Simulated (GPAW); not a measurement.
## Property calculation, with input and output: SnH3Br

The run: property calculation of SnH3Br, SMILES [Br][SnH3]. Method and program: PBE/real-space grid, RKS, scalar-relativistic datasets (GPAW 26.7.0).

The geometry comes from this level: PBE0-D4/def2-TZVP.

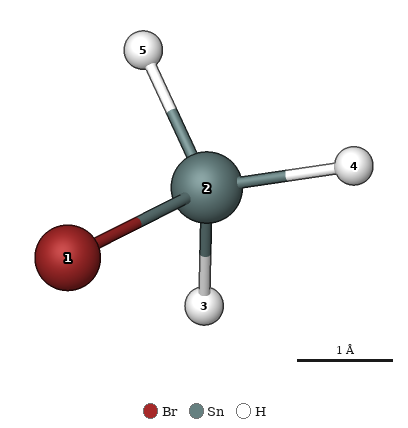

The structure as given in the input (ball-and-stick view, seen at a tilt; atoms are numbered from 1 in the order of the input). Sticks mark near contacts.

The input (sp.py):
```python
import numpy as np
from ase.io import read
from ase.units import Debye
from gpaw import GPAW

# Atomic positions
atoms = read('brh3sn.sdf')
atoms.center(vacuum=4.5)

# GPAW settings
calculator = GPAW(mode='fd',
                  symmetry='off',
                  h=0.18,
                  maxiter=100,
                  xc='PBE',
                  txt='brh3sn.txt')
atoms.calc = calculator

energy = atoms.get_potential_energy()
print(f'Energy                  {energy:.5f} eV')
forces = atoms.get_forces()
print('Forces (eV/Ang)')
for symbol, f in zip(atoms.symbols, forces):
    print(f'{symbol:2} {f[0]:9.4f} {f[1]:9.4f} {f[2]:9.4f}')
dipole = atoms.get_dipole_moment() / Debye
print(f'Dipole = {np.linalg.norm(dipole):.3f} D')
homo, lumo = calculator.get_homo_lumo()
print(f'HOMO                    {homo:.3f} eV')
print(f'LUMO: {lumo:.3f} eV')
print(f'Gap = {lumo - homo:.3f} eV')
```

File brh3sn.sdf:
```

     RDKit          3D

  5  4  0  0  0  0  0  0  0  0999 V2000
   -2.1040    0.2033    0.8024 Br  0  0  0  0  0  0  0  0  0  0  0  0
    0.2039   -0.0347   -0.0826 Sn  0  0  0  0  0  4  0  0  0  0  0  0
    0.1548    0.4908   -1.6988 H   0  0  0  0  0  0  0  0  0  0  0  0
    0.6012   -1.6825    0.0499 H   0  0  0  0  0  0  0  0  0  0  0  0
    1.1939    0.9494    0.8878 H   0  0  0  0  0  0  0  0  0  0  0  0
  2  1  1  0
  3  2  1  0
  4  2  1  0
  5  2  1  0
M  END
$$$$
```

Machine: 1 thread of AMD EPYC (Zen 3), 189 GiB of memory available, shared host.

Launched with:
```bash
python sp.py > sp.log
```

What the program printed:
```
Energy                  -15.72216 eV
Forces (eV/Ang)
Br   -0.2608    0.0260    0.0949
Sn    0.1197   -0.0113   -0.0496
H    -0.0119    0.0583   -0.1836
H     0.0421   -0.1896    0.0181
H     0.1119    0.1124    0.1115
Dipole = 2.228 D
HOMO                    -6.926 eV
LUMO: -2.005 eV
Gap = 4.920 eV
```

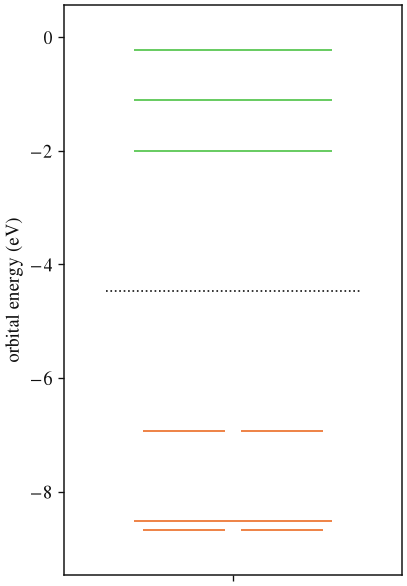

Orbital energies near the frontier; the dotted line parts filled from empty levels, and levels within 0.02 eV of each other stand side by side. Highest filled −6.93 eV, lowest empty −2.01 eV, 4.92 eV apart.

Summary:

- outcome: converged
- energy relative to the program's reference atoms: −15.7222 eV
- largest force: 0.279 eV/Å
- HOMO: −6.93 eV
- LUMO: −2.01 eV
- dipole moment: 2.23 D
- wall time: 62 s
- peak memory: 0.76 GiB
